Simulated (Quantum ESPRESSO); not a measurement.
# Band structure of P

A single layer of P with a hexagonal cell, 1.2 Å from its lowest to its highest nuclei; a = 3.283 Å in the plane. The bands below were computed with PBE in Quantum ESPRESSO (a plane-wave cutoff of 490 eV). Dots are the computed points. Zero is the top of the valence band.

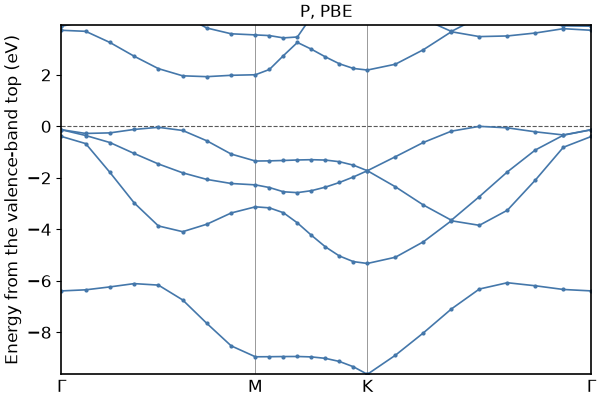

## Read from the plot

1. Where on the path is the highest filled state?
2. Where does the lowest empty state lie?
3. Is the gap on this path direct, and how large is it?

## Answers

1. Between K and Γ (about 50 % of the way from K).
2. Between M and Γ (about 25 % of the way from M).
3. Indirect, 1.93 eV; the smallest vertical gap is 2.12 eV.

Gaps from PBE tend to fall short of measured ones, often by a third or more.

Wall times in the study that this comes from, which may hold more runs than are used here (Quantum ESPRESSO's pw.x, PBE, P, 2 atoms, cutoff 36 Ry), all on 4 MPI ranks of Arm Neoverse V2, shared host:

| run | k-mesh | wall time |
| --- | --- | --- |
| SCF | 12×12×1 | 3 s |
| bands at fixed density | – | 2.3 s |

Each time is that of one step. Some steps read the files of earlier runs, which need not all be listed here.

[This study's Quantum ESPRESSO runs used version 7.5.]
